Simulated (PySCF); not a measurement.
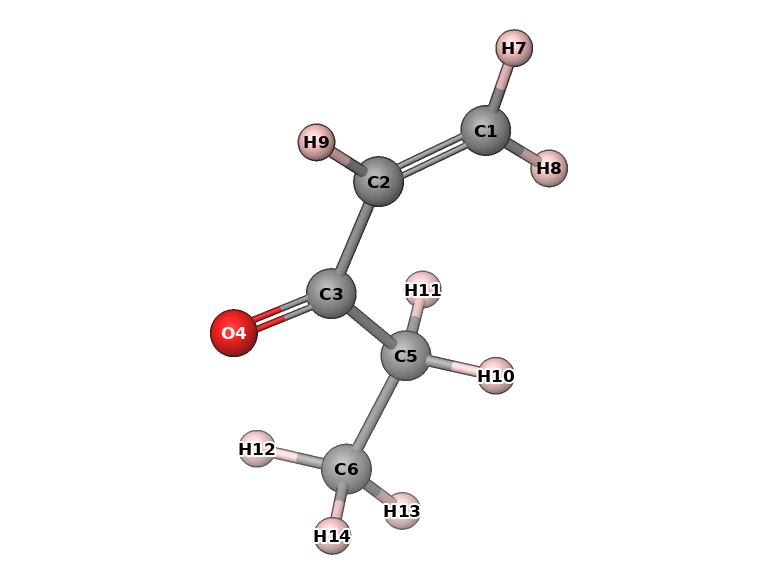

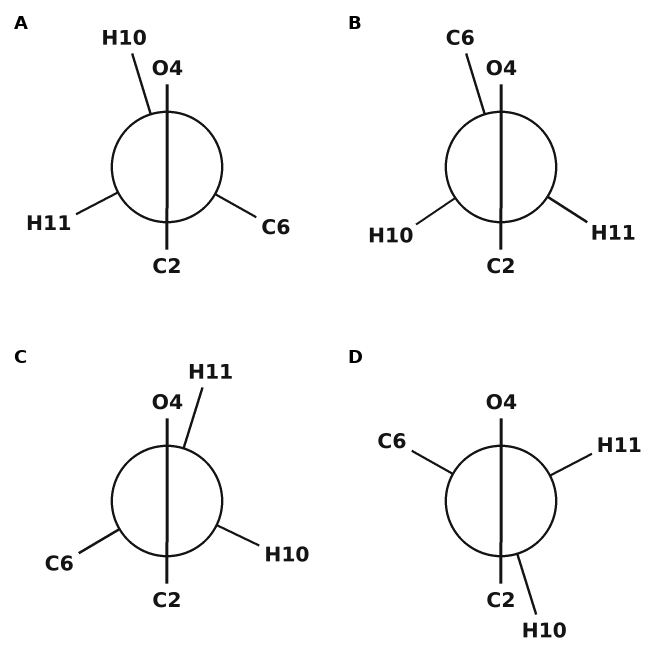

Distant atoms are faded towards the background colour. Bonds that would overlap in a projection are set slightly apart. The geometry was computed by an optimisation with PBE0-D3(BJ)/def2-SVP. No frequency run is at hand to confirm it as a minimum.

Question: Which Newman projection shows the view along C3–C5, with C3 in front?

Answer: B. The torsion angle O4–C3–C5–C6 is −1°, synperiplanar (eclipsed).

The PBE0-D3(BJ)/def2-SVP geometry optimisation behind this (14 atoms in its input) took 42 s (wall time) on one thread (processor not recorded).
